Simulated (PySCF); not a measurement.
## Two runs on C3H8GeS

System: C3H8GeS.
Method of run 1: TDDFT PBE0/6-31G*, vertical, gas phase, core orbitals frozen in the response (PySCF 2.14.0).

The geometry comes from this level: PBE0-D3(BJ)/def2-SVP. Text and figures count atoms from 1; the logs count them from 0 in places.

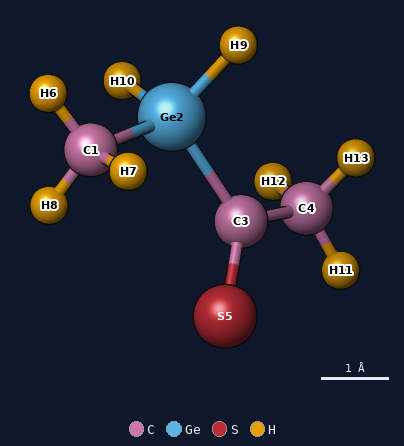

Figure 1. The structure as given in the input (ball-and-stick view, seen at a tilt; atoms are numbered from 1 in the order of the input). Sticks mark near contacts.

### The input, run 1
```
{"job": {"kind": "uv", "xc": "PBE0", "basis": "6-31G*"}, "charge": 0, "multiplicity": 1}
C     -2.226431    -0.320690     0.526961
Ge    -0.708401     0.385573    -0.454226
C      0.979218    -0.302902     0.318935
C      2.255242     0.130206    -0.324496
S      0.927097    -1.295052     1.605638
H     -3.169920    -0.007791     0.057134
H     -2.202094     0.042080     1.563882
H     -2.174360    -1.417917     0.547135
H     -0.650712     1.929354    -0.396996
H     -0.743425    -0.026778    -1.943883
H      3.131796    -0.318182     0.164186
H      2.250493    -0.139021    -1.395329
H      2.338113     1.230891    -0.289622
```

The first line tells a small driver script what to run in PySCF; the rest is the geometry in Å.

Command:
```bash
OMP_NUM_THREADS=1 python <driver script> task.json out
```

Hardware: 1 CPU thread, shared host.

### Output (run 1)
```
coarse grid: 49048 points
cycle   1  E = -2593.3921551818  dE = -3.344e-01  |g| = 5.155e-01  |ddm| = 3.307e+00
cycle   2  E = -2593.3364276201  dE =  5.573e-02  |g| = 6.961e-01  |ddm| = 1.112e+00
cycle   3  E = -2593.4385111231  dE = -1.021e-01  |g| = 1.755e-01  |ddm| = 8.019e-01
cycle   4  E = -2593.4472209313  dE = -8.710e-03  |g| = 2.906e-02  |ddm| = 2.063e-01
cycle   5  E = -2593.4474400464  dE = -2.191e-04  |g| = 7.085e-03  |ddm| = 3.955e-02
cycle   6  E = -2593.4474534880  dE = -1.344e-05  |g| = 1.525e-03  |ddm| = 8.862e-03
cycle   7  E = -2593.4474541289  dE = -6.409e-07  |g| = 3.192e-04  |ddm| = 1.972e-03
final grid: 101384 points
cycle   8  E = -2593.4474698913  dE =  1.854e-08  |g| = 4.650e-04  |ddm| = 1.234e-03
cycle   9  E = -2593.4474697241  dE =  1.673e-07  |g| = 8.909e-04  |ddm| = 1.465e-03
cycle  10  E = -2593.4474699497  dE = -2.256e-07  |g| = 1.214e-04  |ddm| = 1.008e-03
cycle  11  E = -2593.4474699535  dE = -3.778e-09  |g| = 1.055e-05  |ddm| = 1.301e-04
cycle  12  E = -2593.4474699535  dE = -2.501e-11  |g| = 2.163e-06  |ddm| = 1.297e-05
converged SCF energy = -2593.4474699535

Static polarisability (au): isotropic 74.117, principal 53.171 76.673 92.507

Singlet excitations
state   eV       nm        f      main configurations
  1   2.2490    551.3   0.00005   H->L 1.00
  2   5.3532    231.6   0.00000   H-3->L 0.53, H-2->L 0.46
  3   5.7283    216.4   0.00082   H-2->L 0.53, H-3->L 0.46
  4   5.7642    215.1   0.13038   H-1->L 0.74, H->L+1 0.17
  5   6.3598    194.9   0.15834   H->L+1 0.74, H-1->L 0.09
  6   6.3846    194.2   0.03557   H-4->L 0.77, H->L+2 0.15
  7   6.6358    186.8   0.01139   H->L+2 0.79, H-4->L 0.08
  8   7.2626    170.7   0.00766   H-5->L 0.88, H-7->L 0.10
  9   7.4823    165.7   0.00461   H->L+4 0.56, H->L+3 0.37
 10   7.7168    160.7   0.17011   H->L+3 0.60, H->L+4 0.35

Triplet excitations (Tamm-Dancoff, eV): 1.7116 3.2161 4.7311 5.5421
```

The input of run 2 differs as follows (lines with − go, lines with + come):
```diff
-"basis": "6-31G*"
+"basis": "def2-SVP"
```

Predict how the results change.

The total energy of run 2 is 101.3 kcal/mol higher, which measures the change of settings and not a stability. The dipole moment goes from 1.93 to 1.63 D. The lowest excitation goes from 2.25 to 2.20 eV. The strongest computed line goes from 7.72 to 5.77 eV (the strongest in each run, whichever transition that is). The number of SCF iterations is the same. The basis functions go from 108 to 132.

### Output (run 2)
```
coarse grid: 49048 points
cycle   1  E = -2593.2348440540  dE = -3.818e-01  |g| = 4.920e-01  |ddm| = 3.606e+00
cycle   2  E = -2593.1778258260  dE =  5.702e-02  |g| = 6.806e-01  |ddm| = 1.175e+00
cycle   3  E = -2593.2772922989  dE = -9.947e-02  |g| = 1.740e-01  |ddm| = 8.493e-01
cycle   4  E = -2593.2857458928  dE = -8.454e-03  |g| = 2.981e-02  |ddm| = 2.099e-01
cycle   5  E = -2593.2859770243  dE = -2.311e-04  |g| = 6.690e-03  |ddm| = 4.224e-02
cycle   6  E = -2593.2859894406  dE = -1.242e-05  |g| = 1.576e-03  |ddm| = 8.980e-03
cycle   7  E = -2593.2859901042  dE = -6.637e-07  |g| = 3.605e-04  |ddm| = 2.242e-03
final grid: 101384 points
cycle   8  E = -2593.2860026242  dE =  1.553e-08  |g| = 4.964e-04  |ddm| = 1.577e-03
cycle   9  E = -2593.2860024645  dE =  1.597e-07  |g| = 8.986e-04  |ddm| = 1.531e-03
cycle  10  E = -2593.2860026862  dE = -2.217e-07  |g| = 1.497e-04  |ddm| = 1.062e-03
cycle  11  E = -2593.2860026921  dE = -5.930e-09  |g| = 1.147e-05  |ddm| = 1.721e-04
cycle  12  E = -2593.2860026922  dE = -3.956e-11  |g| = 2.565e-06  |ddm| = 1.614e-05
converged SCF energy = -2593.2860026922

Static polarisability (au): isotropic 76.152, principal 56.017 80.550 91.890

Singlet excitations
state   eV       nm        f      main configurations
  1   2.2031    562.8   0.00010   H->L 1.00
  2   5.3764    230.6   0.00003   H-3->L 0.58, H-2->L 0.41
  3   5.7568    215.4   0.00147   H-2->L 0.58, H-3->L 0.40
  4   5.7668    215.0   0.12715   H-1->L 0.74, H->L+1 0.14
  5   6.3488    195.3   0.02374   H-4->L 0.86
  6   6.4462    192.3   0.07978   H->L+1 0.60, H->L+2 0.34
  7   6.6682    185.9   0.07742   H->L+2 0.57, H->L+1 0.22, H-1->L 0.12
  8   7.2816    170.3   0.00723   H-5->L 0.87, H-7->L 0.10
  9   7.2954    169.9   0.08402   H->L+3 0.94
 10   7.5814    163.5   0.08292   H->L+4 0.80, H->L+5 0.15

Triplet excitations (Tamm-Dancoff, eV): 1.6389 3.2041 4.7475 5.5829
```

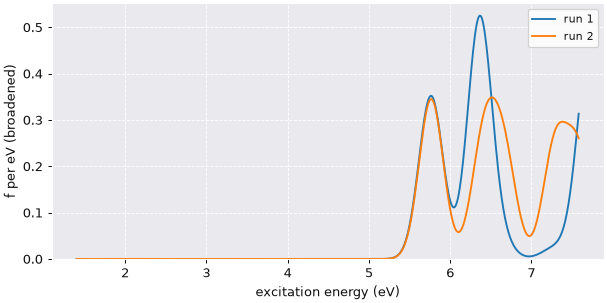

Figure 2. Absorption of the two runs from their computed states, each broadened by a Gaussian of 0.35 eV full width; the range ends where the shorter list of states ends.

### The two runs side by side

| quantity | run 1 | run 2 |
| --- | --- | --- |
| outcome | converged | converged |
| total energy (hartree) | −2593.447470 | −2593.286003 |
| HOMO (eV) | −6.08 | −6.07 |
| LUMO (eV) | −2.07 | −2.10 |
| dipole moment (D) | 1.93 | 1.63 |
| lowest excitation (eV) | 2.25 | 2.20 |
| SCF iterations | 12 | 12 |
| strongest computed line (eV) | 7.72 | 5.77 |
| basis functions | 108 | 132 |
| wall time (shared host) | 14 s | 18 s |

For both runs: Spin–orbit coupling is left out, which matters for the heavy atoms.

Hardware for the timed runs behind this: one thread of Arm Neoverse V1. The machines were shared with other jobs.
